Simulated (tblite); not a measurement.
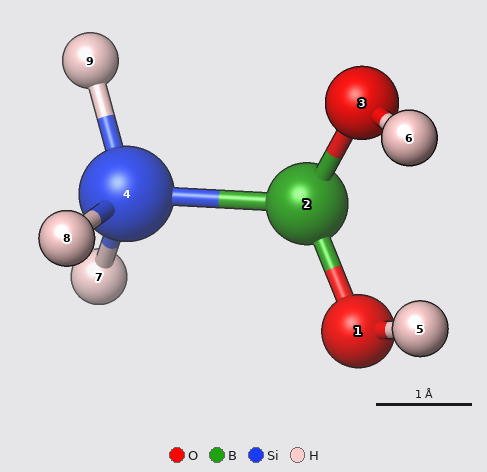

The starting structure (ball-and-stick view, seen at a tilt; atoms are numbered from 1 in the order of the input). Bond lengths as drawn: B–O 1.47 Å, B–Si 1.92 Å, H–O 0.99 to 1.00 Å and H–Si 1.46 to 1.48 Å.

Geometry relaxation of BSiH5O2 (part 1 of 2)

System: BSiH5O2, SMILES OB(O)[SiH3].
Method: GFN2-xTB geometry optimisation, gas phase (tblite 0.8.0).

## Input file
```
{"job": {"kind": "relax", "xc": "GFN2-xTB", "basis": "xTB"}, "charge": 0, "multiplicity": 1}
O     -1.194035     1.220167    -0.324873
B     -0.495972    -0.068513    -0.479126
O     -1.214424    -1.209400     0.107116
Si     1.400224    -0.039854    -0.178465
H     -2.033368     1.111215     0.194505
H     -1.949969    -0.917987     0.724739
H      1.953478     0.912642    -1.163969
H      1.601641     0.393134     1.204767
H      1.949313    -1.399983    -0.376015
```

The first line tells a small driver script what to run in tblite; the rest is the geometry in Å.

Launch command:
```bash
OMP_NUM_THREADS=1 python <driver script> task.json out
```

## The program's output
```
step      E/eV     max force
  0    -372.17692    4.377
  1    -372.59546    2.128
  2    -372.72696    1.300
  3    -372.76753    0.818
  4    -372.86107    1.055
  5    -372.90678    0.991
  6    -372.98499    0.622
  7    -373.00479    0.425
  8    -373.03785    0.605
  9    -373.05461    0.514
 10    -373.06365    0.345
 11    -373.07227    0.350
 12    -373.08331    0.401
 13    -373.09823    0.568
 14    -373.11338    0.527
 15    -373.12642    0.248
 16    -373.13158    0.185
 17    -373.13472    0.183
 18    -373.14039    0.244
 19    -373.14828    0.333
 20    -373.15757    0.298
 21    -373.16462    0.252
 22    -373.16730    0.119
 23    -373.16806    0.066
 24    -373.16831    0.062
 25    -373.16865    0.043
 26    -373.16886    0.034
 27    -373.16897    0.026
 28    -373.16901    0.015
 29    -373.16902    0.008
 30    -373.16903    0.007
```

## Trajectory as extended XYZ (Å, eV, eV/Å), 31 frames, from step=0 to step=30
```
9
Properties=species:S:1:pos:R:3:forces:R:3 step=0 energy=-372.17692
O    -1.1940    1.2202   -0.3249    0.2840  -2.6520   0.3830
B    -0.4960   -0.0685   -0.4791   -3.5730   0.5450   2.4690
O    -1.2144   -1.2094    0.1071    0.2090   2.4740   0.0590
Si    1.4002   -0.0399   -0.1785    0.3660  -0.2810  -1.1710
H    -2.0334    1.1112    0.1945    0.9720   0.2690  -0.9450
H    -1.9500   -0.9180    0.7247    1.0030  -0.6120  -1.3330
H     1.9535    0.9126   -1.1640    0.3860  -0.0850   0.3350
H     1.6016    0.3931    1.2048    0.1610   0.0370   0.0490
H     1.9493   -1.4000   -0.3760    0.1910   0.3040   0.1560
9
Properties=species:S:1:pos:R:3:forces:R:3 step=1 energy=-372.59546
O    -1.1900    1.1823   -0.3194    0.2670  -1.3120   0.1330
B    -0.5470   -0.0607   -0.4439   -1.2140   0.3110   1.7190
O    -1.2114   -1.1741    0.1080    0.3850   1.1220  -0.0880
Si    1.4055   -0.0439   -0.1952   -0.4660  -0.1540  -0.7670
H    -2.0195    1.1151    0.1810    0.1870   0.2240  -0.4910
H    -1.9356   -0.9267    0.7057    0.0560  -0.3140  -0.5820
H     1.9590    0.9114   -1.1592    0.4120   0.0140   0.1900
H     1.6039    0.3937    1.2055    0.1450  -0.0440  -0.2190
H     1.9520   -1.3956   -0.3738    0.2280   0.1550   0.1040
9
Properties=species:S:1:pos:R:3:forces:R:3 step=2 energy=-372.72696
O    -1.1825    1.1431   -0.3152   -0.3150   0.7080   0.1080
B    -0.5853   -0.0516   -0.3943    1.1850  -0.0860   0.5280
O    -1.2010   -1.1401    0.1058   -0.0890  -0.6170   0.3840
Si    1.3939   -0.0484   -0.2174   -0.6330  -0.0470  -0.3350
H    -2.0128    1.1214    0.1664   -0.3300   0.2490  -0.2250
H    -1.9324   -0.9361    0.6880   -0.5230  -0.2330  -0.1610
H     1.9705    0.9116   -1.1536    0.3790   0.0560   0.0920
H     1.6080    0.3926    1.1998    0.1160  -0.1110  -0.4440
H     1.9584   -1.3910   -0.3708    0.2090   0.0810   0.0530
9
Properties=species:S:1:pos:R:3:forces:R:3 step=3 energy=-372.76753
O    -1.1860    1.1489   -0.3135    0.0120   0.3220   0.0280
B    -0.5744   -0.0520   -0.3848    0.5480   0.0590   0.6050
O    -1.2018   -1.1451    0.1106    0.0930  -0.3700   0.2560
Si    1.3862   -0.0493   -0.2230   -0.3450  -0.0340  -0.2730
H    -2.0159    1.1248    0.1625   -0.4160   0.2210  -0.1650
H    -1.9379   -0.9397    0.6845   -0.5340  -0.2150  -0.1440
H     1.9757    0.9123   -1.1521    0.3460   0.0340   0.0940
H     1.6097    0.3912    1.1943    0.1090  -0.1090  -0.4410
H     1.9612   -1.3897   -0.3699    0.1870   0.0940   0.0410
9
Properties=species:S:1:pos:R:3:forces:R:3 step=4 energy=-372.86107
O    -1.1894    1.1582   -0.3070    0.2050  -0.1840   0.1590
B    -0.5484   -0.0466   -0.3226   -0.9820   0.1790   0.3410
O    -1.1961   -1.1566    0.1306    0.1410   0.0910   0.2900
Si    1.3556   -0.0543   -0.2534    0.8940   0.0390   0.0340
H    -2.0364    1.1432    0.1423   -0.2730   0.1640  -0.2140
H    -1.9686   -0.9597    0.6641   -0.3530  -0.2490  -0.2380
H     2.0044    0.9147   -1.1429    0.1830  -0.0520   0.0700
H     1.6189    0.3836    1.1631    0.0960  -0.0950  -0.4080
H     1.9768   -1.3811   -0.3655    0.0900   0.1080  -0.0330
9
Properties=species:S:1:pos:R:3:forces:R:3 step=5 energy=-372.90678
O    -1.1909    1.1604   -0.2999    0.1920  -0.1950   0.2010
B    -0.5489   -0.0420   -0.2842   -0.9680   0.1490   0.0910
O    -1.1924   -1.1602    0.1464    0.0690   0.1460   0.3340
Si    1.3521   -0.0565   -0.2698    0.9760   0.0760   0.1590
H    -2.0487    1.1555    0.1270   -0.2850   0.1530  -0.1840
H    -1.9884   -0.9744    0.6486   -0.3270  -0.2630  -0.2170
H     2.0224    0.9152   -1.1369    0.1340  -0.0490   0.0070
H     1.6254    0.3784    1.1411    0.1290  -0.0610  -0.3080
H     1.9865   -1.3750   -0.3636    0.0800   0.0450  -0.0830
9
Properties=species:S:1:pos:R:3:forces:R:3 step=6 energy=-372.98499
O    -1.1937    1.1656   -0.2766   -0.1820  -0.0820   0.3420
B    -0.5624   -0.0296   -0.1947   -0.1390  -0.0460  -0.4440
O    -1.1849   -1.1676    0.1939   -0.3280   0.2700   0.4550
Si    1.3620   -0.0595   -0.3043    0.3170   0.1170   0.3380
H    -2.0853    1.1889    0.0862   -0.0590   0.1190  -0.1970
H    -2.0440   -1.0164    0.6069   -0.0480  -0.3040  -0.2300
H     2.0686    0.9159   -1.1238    0.0690   0.0040  -0.1750
H     1.6447    0.3650    1.0827    0.2730   0.0760   0.1080
H     2.0119   -1.3609   -0.3617    0.0980  -0.1520  -0.1960
9
Properties=species:S:1:pos:R:3:forces:R:3 step=7 energy=-373.00479
O    -1.1966    1.1653   -0.2672   -0.1120   0.0100   0.2380
B    -0.5676   -0.0280   -0.1856    0.0620  -0.1180  -0.4040
O    -1.1883   -1.1650    0.2095   -0.0750   0.1950   0.2760
Si    1.3694   -0.0582   -0.3049    0.0580   0.0710   0.2650
H    -2.0932    1.1967    0.0759   -0.1360   0.0940  -0.1320
H    -2.0553   -1.0286    0.5961   -0.2510  -0.2250  -0.0980
H     2.0780    0.9160   -1.1241    0.0540   0.0020  -0.1850
H     1.6524    0.3636    1.0735    0.3110   0.1170   0.2430
H     2.0180   -1.3606   -0.3644    0.0890  -0.1460  -0.2020
9
Properties=species:S:1:pos:R:3:forces:R:3 step=8 energy=-373.03785
O    -1.2027    1.1667   -0.2458   -0.0400   0.0760   0.0430
B    -0.5752   -0.0283   -0.1784    0.2080  -0.0770  -0.1820
O    -1.1923   -1.1575    0.2425   -0.0190   0.0620   0.0990
Si    1.3841   -0.0544   -0.2998   -0.2540  -0.0330   0.0410
H    -2.1131    1.2131    0.0549   -0.1030   0.0170  -0.0610
H    -2.0858   -1.0553    0.5758   -0.1700  -0.1140  -0.0610
H     2.0963    0.9161   -1.1292   -0.0130  -0.0540  -0.1420
H     1.6745    0.3643    1.0632    0.3580   0.1780   0.4540
H     2.0310   -1.3633   -0.3745    0.0340  -0.0540  -0.1910
9
Properties=species:S:1:pos:R:3:forces:R:3 step=9 energy=-373.05461
O    -1.2065    1.1675   -0.2329    0.0080   0.0960  -0.1010
B    -0.5784   -0.0301   -0.1856    0.1310  -0.0210   0.0940
O    -1.1969   -1.1501    0.2623    0.1040  -0.0380  -0.0640
Si    1.3910   -0.0521   -0.2919   -0.2750  -0.0560  -0.0090
H    -2.1247    1.2209    0.0436   -0.0450  -0.0370  -0.0310
H    -2.1029   -1.0715    0.5644   -0.1570  -0.0220  -0.0320
H     2.1035    0.9147   -1.1364   -0.0710  -0.1140  -0.0700
H     1.6942    0.3693    1.0704    0.3240   0.1450   0.3720
H     2.0377   -1.3671   -0.3852   -0.0190   0.0480  -0.1590
9
Properties=species:S:1:pos:R:3:forces:R:3 step=10 energy=-373.06365
O    -1.2092    1.1691   -0.2258    0.0060   0.0600  -0.1600
B    -0.5795   -0.0308   -0.1844    0.0290   0.0600   0.2210
O    -1.1984   -1.1460    0.2754   -0.0370  -0.0820  -0.0870
Si    1.3913   -0.0516   -0.2882   -0.1650  -0.0150   0.0790
H    -2.1334    1.2264    0.0343    0.0340  -0.0690  -0.0260
H    -2.1173   -1.0836    0.5548    0.0490   0.0150  -0.0720
H     2.1083    0.9117   -1.1414   -0.1240  -0.1560  -0.0200
H     1.7126    0.3742    1.0785    0.2670   0.0840   0.2010
H     2.0424   -1.3680   -0.3944   -0.0590   0.1030  -0.1350
9
Properties=species:S:1:pos:R:3:forces:R:3 step=11 energy=-373.07227
O    -1.2109    1.1706   -0.2254    0.0500   0.0150  -0.1900
B    -0.5797   -0.0308   -0.1856   -0.0880   0.0950   0.3250
O    -1.2014   -1.1434    0.2802    0.0680  -0.0940  -0.1510
Si    1.3877   -0.0512   -0.2806    0.0170   0.0410   0.1910
H    -2.1362    1.2264    0.0295    0.0260  -0.0720  -0.0200
H    -2.1224   -1.0896    0.5485   -0.0090   0.0470  -0.0500
H     2.1056    0.9058   -1.1469   -0.1580  -0.1750   0.0290
H     1.7315    0.3810    1.0938    0.1850   0.0020  -0.0340
H     2.0427   -1.3675   -0.4049   -0.0900   0.1410  -0.1000
9
Properties=species:S:1:pos:R:3:forces:R:3 step=12 energy=-373.08331
O    -1.2129    1.1739   -0.2264   -0.0220  -0.0550  -0.1450
B    -0.5806   -0.0279   -0.1702   -0.1510   0.1300   0.3060
O    -1.2028   -1.1431    0.2879   -0.1440  -0.0630  -0.1050
Si    1.3822   -0.0504   -0.2715    0.2260   0.1040   0.3140
H    -2.1429    1.2287    0.0185    0.1060  -0.0720  -0.0410
H    -2.1354   -1.1006    0.5352    0.2050   0.0530  -0.0930
H     2.1040    0.8950   -1.1517   -0.2000  -0.1690   0.0580
H     1.7612    0.3882    1.1065    0.1030  -0.0730  -0.2320
H     2.0440   -1.3625   -0.4197   -0.1240   0.1460  -0.0620
9
Properties=species:S:1:pos:R:3:forces:R:3 step=13 energy=-373.09823
O    -1.2153    1.1772   -0.2356    0.0070  -0.1320  -0.0670
B    -0.5819   -0.0229   -0.1522   -0.1530   0.1070   0.2450
O    -1.2070   -1.1445    0.2873   -0.0540   0.0080  -0.0930
Si    1.3761   -0.0476   -0.2510    0.4100   0.1400   0.3680
H    -2.1441    1.2252    0.0093    0.0270  -0.0340  -0.0530
H    -2.1404   -1.1069    0.5222    0.0920   0.0490  -0.0720
H     2.0913    0.8769   -1.1575   -0.2030  -0.1090   0.0770
H     1.7989    0.3978    1.1261    0.0140  -0.1440  -0.4070
H     2.0393   -1.3536   -0.4399   -0.1390   0.1170   0.0040
9
Properties=species:S:1:pos:R:3:forces:R:3 step=14 energy=-373.11338
O    -1.2183    1.1800   -0.2430   -0.0520  -0.1720   0.0470
B    -0.5841   -0.0157   -0.1210   -0.0450   0.0530   0.1030
O    -1.2107   -1.1470    0.2905   -0.1580   0.0890  -0.0210
Si    1.3761   -0.0431   -0.2283    0.3890   0.1230   0.3340
H    -2.1498    1.2250   -0.0055    0.0330  -0.0130  -0.0840
H    -2.1517   -1.1172    0.5035    0.1700   0.0380  -0.0910
H     2.0803    0.8573   -1.1610   -0.1870  -0.0110   0.0540
H     1.8400    0.4038    1.1336   -0.0120  -0.1560  -0.4030
H     2.0351   -1.3416   -0.4600   -0.1370   0.0480   0.0600
9
Properties=species:S:1:pos:R:3:forces:R:3 step=15 energy=-373.12642
O    -1.2215    1.1794   -0.2496   -0.0200  -0.1380   0.1200
B    -0.5851   -0.0093   -0.0941    0.0970  -0.0220  -0.0140
O    -1.2157   -1.1481    0.2901   -0.0300   0.1210   0.0190
Si    1.3824   -0.0372   -0.2030    0.1650   0.0440   0.1490
H    -2.1530    1.2234   -0.0180   -0.0430  -0.0010  -0.0960
H    -2.1569   -1.1230    0.4881    0.0350   0.0350  -0.0740
H     2.0661    0.8411   -1.1627   -0.1380   0.0990   0.0120
H     1.8728    0.4058    1.1328    0.0450  -0.1040  -0.2210
H     2.0279   -1.3307   -0.4749   -0.1090  -0.0350   0.1040
9
Properties=species:S:1:pos:R:3:forces:R:3 step=16 energy=-373.13158
O    -1.2239    1.1773   -0.2475   -0.0230  -0.0630   0.1220
B    -0.5844   -0.0064   -0.0778    0.1310  -0.0370  -0.0500
O    -1.2183   -1.1461    0.2952   -0.0540   0.0670   0.0450
Si    1.3888   -0.0338   -0.1902   -0.0190  -0.0200  -0.0280
H    -2.1589    1.2256   -0.0292   -0.0190  -0.0260  -0.0960
H    -2.1641   -1.1292    0.4761    0.0830   0.0550  -0.0790
H     2.0607    0.8357   -1.1633   -0.1230   0.1390  -0.0060
H     1.8919    0.4046    1.1260    0.1180  -0.0420  -0.0260
H     2.0250   -1.3261   -0.4806   -0.0940  -0.0710   0.1170
9
Properties=species:S:1:pos:R:3:forces:R:3 step=17 energy=-373.13472
O    -1.2251    1.1746   -0.2447    0.0150   0.0130   0.0910
B    -0.5823   -0.0058   -0.0722    0.1010  -0.0360  -0.0340
O    -1.2202   -1.1435    0.2975    0.0560  -0.0050   0.0350
Si    1.3922   -0.0323   -0.1832   -0.0940  -0.0450  -0.1260
H    -2.1616    1.2254   -0.0358   -0.0310  -0.0460  -0.0850
H    -2.1655   -1.1304    0.4695   -0.0050   0.0720  -0.0620
H     2.0546    0.8353   -1.1641   -0.1120   0.1440  -0.0070
H     1.9037    0.4035    1.1232    0.1510  -0.0110   0.0680
H     2.0211   -1.3254   -0.4816   -0.0800  -0.0850   0.1190
```

Run time: the GFN2-xTB geometry optimisation behind this (9 atoms in its input) took 0.59 s of wall time on one thread of AMD EPYC 7R43. The host was shared, so the time is rough.
